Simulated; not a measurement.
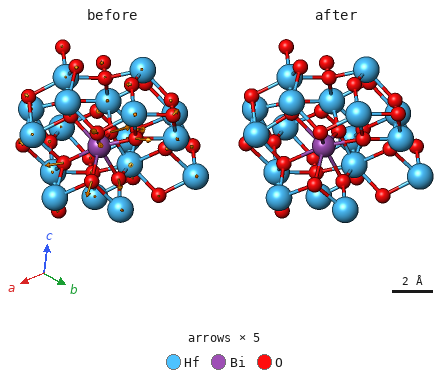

The structure of a defect cell of composition Hf31BiO64 (cell charge −1) before (left) and after (right) a relaxation, at one scale. The orange arrows give the displacements, 5 times their true length.

Style: ball-and-stick. Shown: the atoms within 5.0 Å of the atom that moves most (axes of the cell of the calculation (origin shifted)), from a free direction.

Level of theory: DFT, PBEsol, PAW, plane waves. (plane-wave cutoff 420 eV; k-point mesh 1 × 1 × 1; mesh shifted by (0.25, 0.25, 0.25); no spin polarisation; atoms relaxed in a fixed cell; force threshold 0.03 eV/Å; at most 80 steps)

### Summarise the run.

An O atom moves most: 0.26 Å roughly along −a. Largest moves by element: O 0.26 Å, Bi 0.09 Å, Hf 0.07 Å. The cell stays as it was. Some distances before and after: Bi–O 2.213 → 2.458 Å, Bi–O 2.172 → 2.409 Å, Bi–O 2.109 → 2.338 Å, Bi–O 2.210 → 2.404 Å. Among the angles between lasting bonds that change: Hf–O–Bi 149.1° → 139.7°, Hf–O–Bi 134.9° → 126.3°, Hf–O–Bi 146.1° → 138.0°. The energy falls by 3.386 eV per cell of the calculation in 5 geometry steps. Largest force component: 4.4 eV/Å at the start, 0.018 eV/Å at the end. Cost: 7.1 s on 1 × NVIDIA GB200 with 8 threads of Arm Neoverse-V2, peak memory 2.1 GiB.

Limits of the set-up: the cell is charged, on a uniform background, and energies carry no finite-size correction.
